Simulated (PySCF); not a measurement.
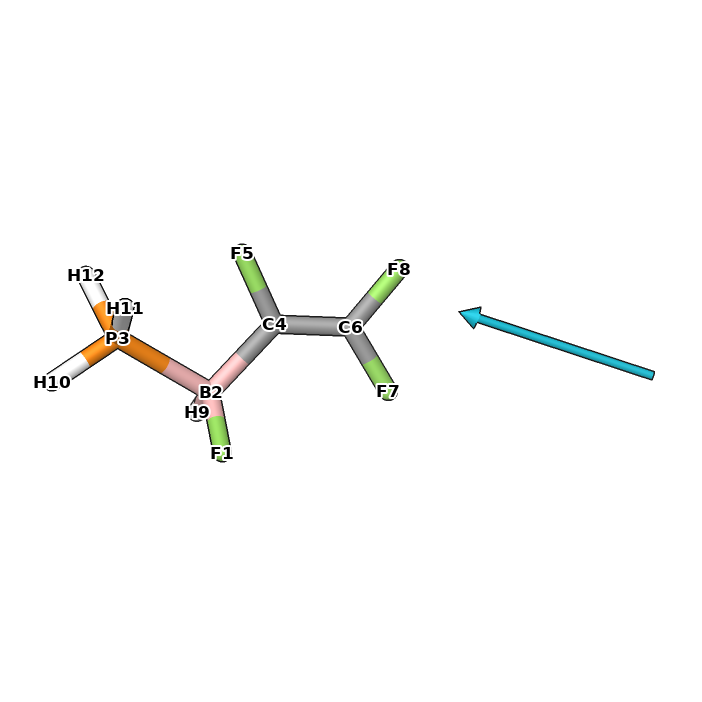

The arrow beside the molecule shows the direction of the dipole moment, from the negative to the positive end (its length means nothing). Computed geometry: GFN2-xTB optimisation. No frequency run is at hand to confirm it as a minimum. Method: ωB97X-D/def2-SVPD, gas phase (PySCF 2.14.0).

Estimate the dipole moment.

5.47 D; it points from the side of F7 to the side of H10, H12 (the outermost atoms at the two ends).

The geometry is semi-empirical. Around B, P such bond lengths and angles can be off by a tenth of an ångström or more and by several degrees, and values that hang on the shape move with them.

Time and hardware: the TDDFT wB97X-D/def2-SVPD run behind this (12 atoms in its input) took 88 s of wall time on one thread of Arm Neoverse V1, with a peak memory of 0.83 GiB. The host was shared, so the time is rough.
